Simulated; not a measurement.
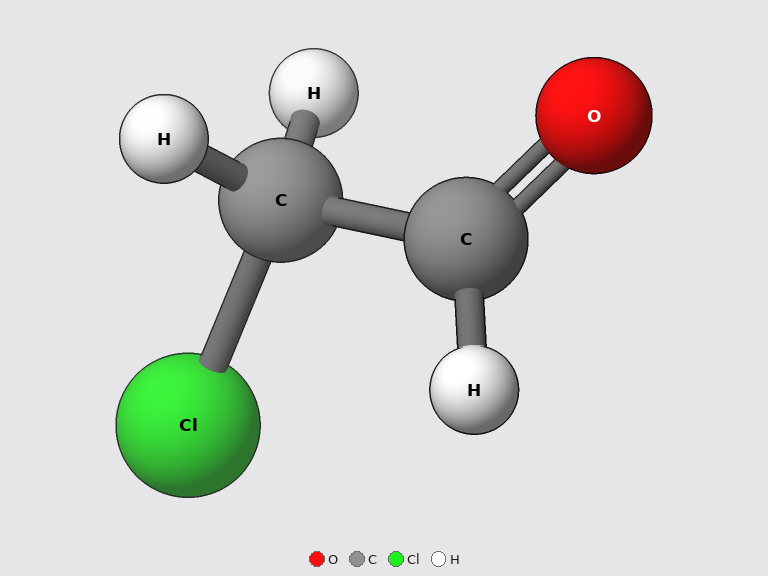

The picture shows the input geometry.

Input file:

```yaml
crystal:
  periodic: [false, false, false]
  atoms:
    - {symbol: O, position_ang: [-1.127253, 1.434738, -0.429376]}
    - {symbol: C, position_ang: [-0.200485, 0.686728, -0.541164]}
    - {symbol: C, position_ang: [0.078491, -0.408072, 0.459390]}
    - {symbol: Cl, position_ang: [0.903461, -1.775761, -0.307276]}
    - {symbol: H, position_ang: [0.523470, 0.759331, -1.377971]}
    - {symbol: H, position_ang: [-0.851154, -0.749987, 0.910758]}
    - {symbol: H, position_ang: [0.734669, -0.014977, 1.239839]}
basis:
  gaussian: {orbitals: def2-SVP}
hamiltonian: {xc: {name: PBE}}
md: {timestep: 0.5 fs, n_steps: 50, ensemble: nvt_nose_hoover, temperature: 300, initial_velocities: maxwell_boltzmann, seed: 460}
```

Command:

```sh
dft run in.yaml --threads 2 --pin off --events-out ev --progress --plain --max-ram 4352MiB
```

Result (its end):

```
mean field -16674.82695340 eV, -612.7885879338 hartree, gradient 1.4e-5 eV, S^2 0.000000; 1 other end points of the search recorded, 0 dependent functions left out
the calculation of the forces begins
reference -16674.82697813 eV, -612.7885888424 hartree; 20, 20 occupied and 55, 55 virtual orbitals, 828 factors
md step    50: t =    25.00 fs  T =   162.0 K  F+E_penalty+E_count = -16674.82695340 eV  E_kin = 0.104716 eV  conserved = -16674.72497508 eV  (28 SCF iters)
Total energy: -16674.82697813 eV, -612.7885888424 hartree
Atom 0 at    -1.157577     1.487461    -0.436600 Å, force     0.708097    -0.844040     0.116638 eV/Å
Atom 1 at    -0.216175     0.708913    -0.537881 Å, force    -0.967096     0.842357     0.000919 eV/Å
Atom 2 at     0.082320    -0.389835     0.476864 Å, force    -1.490747    -0.867539    -0.142307 eV/Å
Atom 3 at     0.924314    -1.817335    -0.312550 Å, force    -0.080417     0.789125     0.475680 eV/Å
Atom 4 at     0.522819     0.831786    -1.374606 Å, force     0.237388    -0.239339    -0.082960 eV/Å
Atom 5 at    -0.898023    -0.815697     0.933042 Å, force     1.267215     0.792521    -0.504316 eV/Å
Atom 6 at     0.671442     0.121895     1.266997 Å, force     0.325560    -0.473084     0.136347 eV/Å
Dipole moment:     0.181868    -0.061110     0.184865 e Å
```

The calculation finished and met its thresholds.

The run behind this (7 atoms in its input) took 37 s of wall time on 2 threads of Arm Neoverse V2. The host was shared, so the time is rough. The program was a development build.
